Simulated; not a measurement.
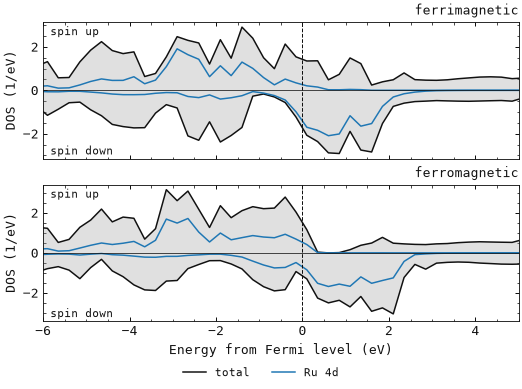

Spin-resolved densities of states of FeRuO₃, space group P1 (No. 1), 5 atoms in the cell, a cell with substituted atoms, in two magnetic states on the same cell (spin down negative; each from its own Fermi level). Method: DFT with PBE, PAW plane waves, Ueff = 3.61 eV on Fe d; Ueff = 0.84 eV on Ru d, spin-polarised, 5×5×5 k mesh, 420 eV cutoff.

How does the magnetic order change the electronic structure?

Answer. Ferrimagnetic: net moment 2.6 μB, local moments 4.7 μB in all, metal; ferromagnetic: net moment 5.3 μB, local moments 5.3 μB in all, metal.

Which of these states is lowest in energy?

Answer. The ferrimagnetic one; the ferromagnetic state lies 21 meV an atom higher. Other orders weren't compared here.

The structure was built from a prototype or by substitution, so it need not be a known phase. The atoms aren't at rest in this cell (largest force 7.3 eV/Å), so the relaxed material can differ.

Of two timed runs behind this (inputs of 5 atoms), the shorter took 48 s of wall time and the longer 50 s, on one thread (processor not recorded). The program was a development build.
